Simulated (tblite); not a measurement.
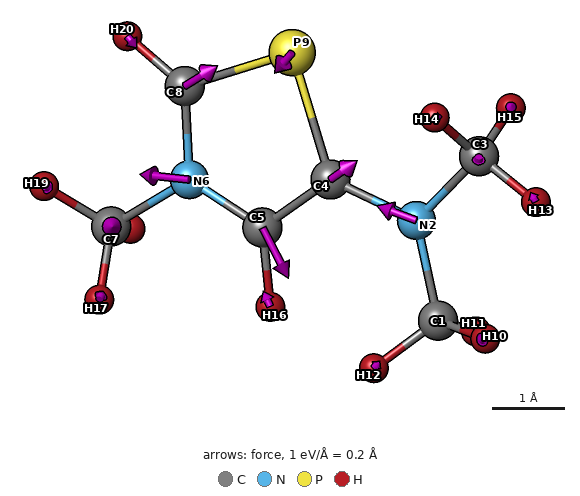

Starting geometry of C6H11N2P with the computed forces as purple arrows. Style: ball-and-stick. Shown at a tilt.

The calculation used GFN2-xTB geometry optimisation, gas phase in tblite 0.8.0. 

What follows when this structure is relaxed?

Answer. It isn't relaxed: the largest force vector, on C atoms, is 4.07 eV/Å. The final displacements have little in common with the starting forces (cosine between the two patterns 0.20). An H atom moves most after the best rigid fit: 0.43 Å. By element the largest moves are H 0.43 Å, N 0.33 Å, C 0.19 Å, P 0.18 Å. Some distances before and after: C–P 1.847 → 1.718 Å, C–P 1.846 → 1.782 Å, C–N 1.301 → 1.363 Å, C–N 1.446 → 1.386 Å. Bond angles that change, for instance: C–C–H 119.6° → 128.0°, N–C–H 105.7° → 112.7°, N–C–H 126.4° → 119.6°. After 95 geometry steps the energy has fallen by 22.0 kcal/mol. Cost: 1.8 s on 1 thread of Intel(R) Xeon(R) Platinum 8259CL CPU @ 2.50GHz, with other jobs on the host.
